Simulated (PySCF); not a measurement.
**triplet NaI: levels of theory compared**

Wanted: a comparison of 6 runs (U-revPBE/def2-TZVP, U-wB97M-V/def2-TZVP, U-wB97X/def2-TZVP, UB3LYP/def2-TZVP, UM06-L/def2-TZVP, UCCSD(T)/def2-TZVP) of triplet NaI. Input form: a Python script.

The results are computed with PySCF 2.14.0.

2 further runs of the same task are left out: 2 set aside as unsound or not needed.

### Step 1. Starting point

NaI: 2 atoms, total charge 0, spin state triplet. SMILES of the parent species: `[Na][I]`. The shape is that of a PBE0-D4/def2-TZVP optimisation. That shape belongs to the parent species and isn't relaxed for this state.

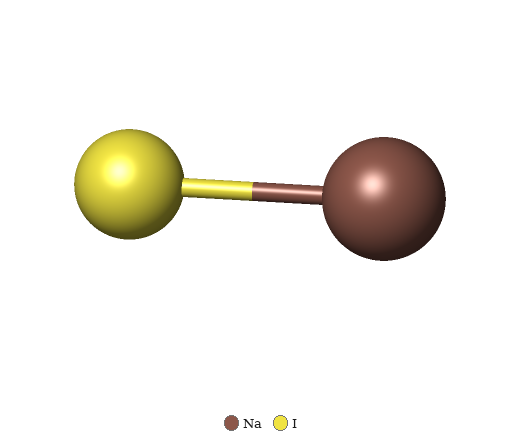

Viewed from a chosen angle; sodium brown, iodine yellow.

### Step 2. The energy at U-revPBE/def2-TZVP (core potential) (run 1)

Contents of job.py:

```python
from pyscf import gto, dft

molecule = gto.Mole()
molecule.atom = '''
Na       0.000000       0.000000       0.044310
I        0.000000       0.000000       2.758810
'''
molecule.spin = 2
molecule.ecp = {'I': 'def2-svp'}
molecule.charge = 0
molecule.verbose = 3
molecule.basis = 'def2-tzvp'
molecule.max_memory = 1860
molecule.build()

mf = dft.UKS(molecule, xc='revpbe')
mf.conv_tol = 1e-10
mf.grids.level = 5
mf.kernel()
if not mf.converged:
    mf = mf.newton().run(mf.mo_coeff, mf.mo_occ)

etot = mf.e_tot
print(f'total energy: {etot:.8f} hartree')
```

The run is started by

```
$ OMP_NUM_THREADS=1 python job.py
```

Output:

```text
WARN: HOMO -0.457299076021293 >= LUMO -1.07475614459176

WARN: HOMO 0.0141047781773537 >= LUMO -0.00535122662879096

WARN: HOMO -0.142470583387947 >= LUMO -0.516042401101557

WARN: HOMO -0.123364716007679 >= LUMO -0.21574818349687

WARN: HOMO -0.09530947273187 >= LUMO -0.229369501742569

WARN: HOMO -0.0897563460370847 >= LUMO -0.270966735432898

WARN: HOMO -0.0925400820376296 >= LUMO -0.273470708962041

WARN: HOMO -0.0918874883532368 >= LUMO -0.273211203548419

WARN: HOMO -0.0918814305208073 >= LUMO -0.273268569123696

WARN: HOMO -0.0919513192306809 >= LUMO -0.273188867444594

WARN: HOMO -0.0919440436432524 >= LUMO -0.273170395286373

WARN: HOMO -0.0919482496304838 >= LUMO -0.273168623590184

WARN: HOMO -0.0919482774131239 >= LUMO -0.273168015989383

WARN: HOMO -0.0919482700471477 >= LUMO -0.273167559221126

converged SCF energy = -459.940753234985  <S^2> = 2.0026191  2S+1 = 3.0017456
total energy: -459.94075323 hartree
```

Run time: 12 s. Hardware: 1 thread of Arm Neoverse V1, shared host; peak memory 0.39 GiB.

### Step 3. The energy at U-wB97M-V/def2-TZVP (core potential) (run 2)

Contents of input.py:

```python
from pyscf import gto, dft

molecule = gto.Mole()
molecule.atom = '''
Na     0.000000     0.000000     0.083734
I      0.000000     0.000000     5.213395
'''
molecule.max_memory = 1860
molecule.charge = 0
molecule.ecp = {'I': 'def2-svp'}
molecule.unit = 'bohr'
molecule.basis = 'def2-tzvp'
molecule.spin = 2
molecule.verbose = 3
molecule.build()

mf = dft.UKS(molecule, xc='wb97m-v')
mf.conv_tol = 1e-10
mf.grids.level = 5
mf.nlcgrids.level = 1
mf.kernel()
if not mf.converged:
    mf = mf.newton().run(mf.mo_coeff, mf.mo_occ)

energy = mf.e_tot
print('Final energy', energy)
```

The run is started by

```
$ OMP_NUM_THREADS=1 python input.py
```

Output:

```text
WARN: HOMO -0.370424706309109 >= LUMO -1.1272743945883

WARN: HOMO -0.131567644525624 >= LUMO -0.140523917545572

WARN: HOMO -0.153091489574216 >= LUMO -0.154008101720962

WARN: HOMO -0.152043886758321 >= LUMO -0.155167382545912

WARN: HOMO -0.152042935649 >= LUMO -0.155817147185218

WARN: HOMO -0.151636684473935 >= LUMO -0.156423360454639

WARN: HOMO -0.151482801248434 >= LUMO -0.156857845408616

WARN: HOMO -0.15146197710137 >= LUMO -0.156983783318381

WARN: HOMO -0.151452012882572 >= LUMO -0.156999389959893

WARN: HOMO -0.15144845355438 >= LUMO -0.156990280965367

WARN: HOMO -0.151448556803523 >= LUMO -0.156991030827541

WARN: HOMO -0.15144871431108 >= LUMO -0.156989930639064

WARN: HOMO -0.151448754239702 >= LUMO -0.15698998288439

converged SCF energy = -459.903901277626  <S^2> = 2.002747  2S+1 = 3.0018308
Final energy -459.9039012776263
```

Wall time 44 s (1 thread of Arm Neoverse V1, shared host); peak memory 0.43 GiB.

### Step 4. The energy at U-wB97X/def2-TZVP (core potential) (run 3)

Contents of input.py:

```python
from pyscf import gto, dft

mol = gto.M(
    atom=[
    ('Na', (-0.000000, 0.000000, 0.044310)),
    ('I', (0.000000, -0.000000, 2.758810)),
],
    verbose=3,
    charge=0,
    spin=2,
    ecp={'I': 'def2-svp'},
    max_memory=1860,
    basis='def2-tzvp',
)

mf = dft.UKS(mol, xc='wb97x')
mf.grids.level = 5
mf.conv_tol = 1e-10
mf.kernel()
if not mf.converged:
    mf = mf.newton().run(mf.mo_coeff, mf.mo_occ)

energy = mf.e_tot
print(f'total energy: {energy:.8f} hartree')
```

The run is started by

```
$ OMP_NUM_THREADS=1 python input.py
```

Output:

```text
WARN: HOMO -0.368910450953955 >= LUMO -1.13224176914612

WARN: HOMO -0.127179489595079 >= LUMO -0.139095395992797

WARN: HOMO -0.154426927483968 >= LUMO -0.166033197948856

WARN: HOMO -0.156562230550158 >= LUMO -0.168021860371816

WARN: HOMO -0.15776143119546 >= LUMO -0.169235275562777

WARN: HOMO -0.157689027485503 >= LUMO -0.170461349794117

WARN: HOMO -0.157566857346879 >= LUMO -0.171436191250187

WARN: HOMO -0.1575974353701 >= LUMO -0.171797162034736

WARN: HOMO -0.157592954930365 >= LUMO -0.171867566920021

WARN: HOMO -0.157579573158785 >= LUMO -0.171880722020425

WARN: HOMO -0.157580184167763 >= LUMO -0.171894337430849

WARN: HOMO -0.157578836326948 >= LUMO -0.171896473521144

WARN: HOMO -0.157578707750865 >= LUMO -0.171897059050011

WARN: HOMO -0.157578719295948 >= LUMO -0.171897164142841

converged SCF energy = -459.969572133414  <S^2> = 2.0032557  2S+1 = 3.0021697
total energy: -459.96957213 hartree
```

It took 21 s on 1 thread of Arm Neoverse V1, shared host; peak memory 0.39 GiB.

Runs 4 to 5 aren't shown in full; the table further down has their settings and results.

### Step 5. A single-point energy at UCCSD(T)/def2-TZVP (core potential) (run 6)

Contents of mol.xyz:

```xyz
2
INa
Na     0.000000     0.000000     0.044310
I      0.000000     0.000000     2.758810
```

Contents of calc.py:

```python
from pyscf import gto, cc

mol = gto.M(
    atom='mol.xyz',
    verbose=3,
    spin=2,
    basis='def2-tzvp',
    max_memory=1860,
    ecp={'I': 'def2-svp'},
)

mf = mol.UHF()
mf.conv_tol = 1e-10
mf.kernel()
if not mf.converged:
    mf = mf.newton().run(mf.mo_coeff, mf.mo_occ)

mycc = cc.CCSD(mf, frozen=5)
mycc.kernel()
e_t = mycc.ccsd_t()
e_final = mycc.e_tot + e_t
print('E = %.10f Eh' % e_final)
```

The run is started by

```
$ OMP_NUM_THREADS=1 python calc.py
```

Output:

```text
WARN: HOMO -0.322587235405067 >= LUMO -1.10391068344746

converged SCF energy = -458.487356475464  <S^2> = 2.0097025  2S+1 = 3.0064614
E(UCCSD) = -459.1080837819547  E_corr = -0.6207273064909743
UCCSD(T) correction = -0.00986311988681531
E = -459.1179469018 Eh
```

Run time: 3 min. Hardware: 1 thread of Arm Neoverse V1, shared host; peak memory 1.5 GiB.

### Step 6. The series

| run | level | nlc grid | integration grid | energy (Eh) | dipole moment (D) of the reference | HOMO energy (eV) | ⟨S²⟩ | wall time |
| --- | --- | --- | --- | --- | --- | --- | --- | --- |
| 1 | U-revPBE/def2-TZVP (core potential) | – | 5 | -459.940753 | 3.20 | -2.50 | 2.003 | 12 s |
| 2 | U-wB97M-V/def2-TZVP (core potential) | 1 | 5 | -459.903901 | 2.82 | -4.12 | 2.003 | 44 s |
| 3 | U-wB97X/def2-TZVP (core potential) | – | 5 | -459.969572 | 4.22 | -4.29 | 2.003 | 21 s |
| 4 | UB3LYP/def2-TZVP (core potential) | – | 5 | -460.051503 | 3.07 | -2.91 | 2.002 | 12 s |
| 5 | UM06-L/def2-TZVP (core potential) | – | 5 | -460.085638 | 4.05 | -2.30 | 2.004 | 35 s |
| 6 | UCCSD(T)/def2-TZVP (core potential) | – | – | -459.117947 | 4.41 | -4.26 | 2.010 | 3 min |

### Step 7. Summary of results

| quantity | value |
| --- | --- |
| run 6: total energy | -459.11795 Eh |
| run 6: dipole moment (Hartree–Fock density) | 4.41 D |
| run 6: HOMO energy (Hartree–Fock orbitals) (highest over α and β) | -4.26 eV |
| run 6: LUMO energy (Hartree–Fock orbitals) (lowest over α and β) | -2.50 eV |
| run 6: correlation energy (5 core orbitals frozen) | -630.6 mEh |
| run 6: (T) correction | -9.86 mEh |
| run 6: ⟨S²⟩ of the reference determinant | 2.010 |
| run 6: T1 diagnostic | 0.012 |

In words: Over runs 1, 2, 3, 4, 5 the dipole moment (its size) runs from 2.82 D (U-wB97M-V/def2-TZVP) to 4.22 D (U-wB97X/def2-TZVP). Totals of different functionals can't be ranked against each other. All runs together took 5 min, the longest 3 min.
